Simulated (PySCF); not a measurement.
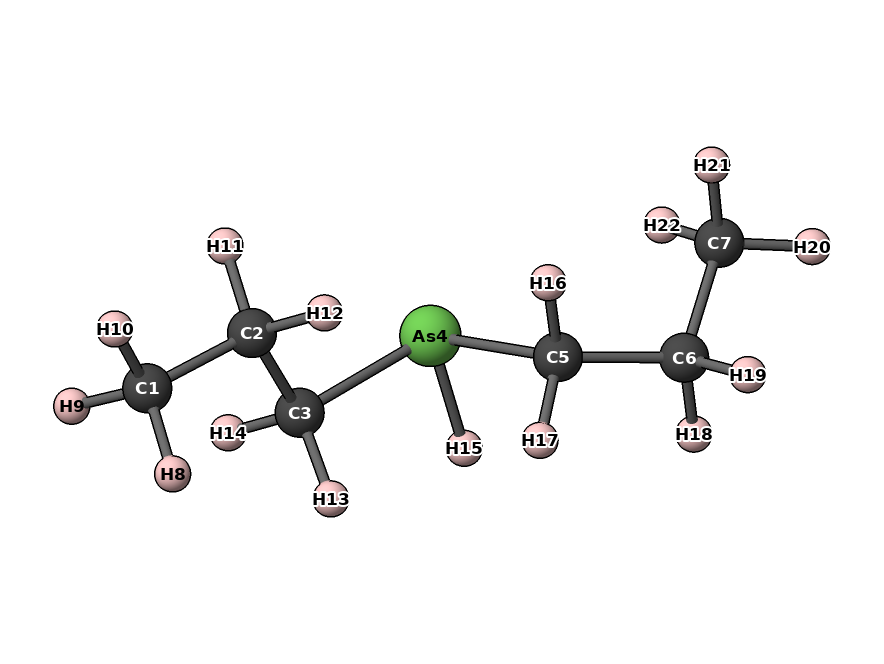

The questions are on IAO charges. The geometry was computed by an optimisation with PBE0-D3(BJ)/def2-SVP. No frequency run is at hand to confirm it as a minimum. Method: PBE0/pcSseg-1 in dimethylsulfoxide (IEF-PCM) (PySCF 2.14.0).

Give the IAO charges atom by atom.

| atom | value (e) |
| --- | --- |
| C1 | −0.41 |
| C2 | −0.24 |
| C3 | −0.42 |
| As4 | 0.30 |
| C5 | −0.42 |
| C6 | −0.24 |
| C7 | −0.41 |
| H8 | 0.13 |
| H9 | 0.13 |
| H10 | 0.14 |
| H11 | 0.13 |
| H12 | 0.13 |
| H13 | 0.14 |
| H14 | 0.14 |
| H15 | −0.05 |
| H16 | 0.14 |
| H17 | 0.14 |
| H18 | 0.13 |
| H19 | 0.14 |
| H20 | 0.14 |
| H21 | 0.13 |
| H22 | 0.13 |

Run time: the PBE0/pcSseg-1 NMR shielding run behind this (22 atoms in its input) needed 96 s (wall time) on one thread (processor not recorded).
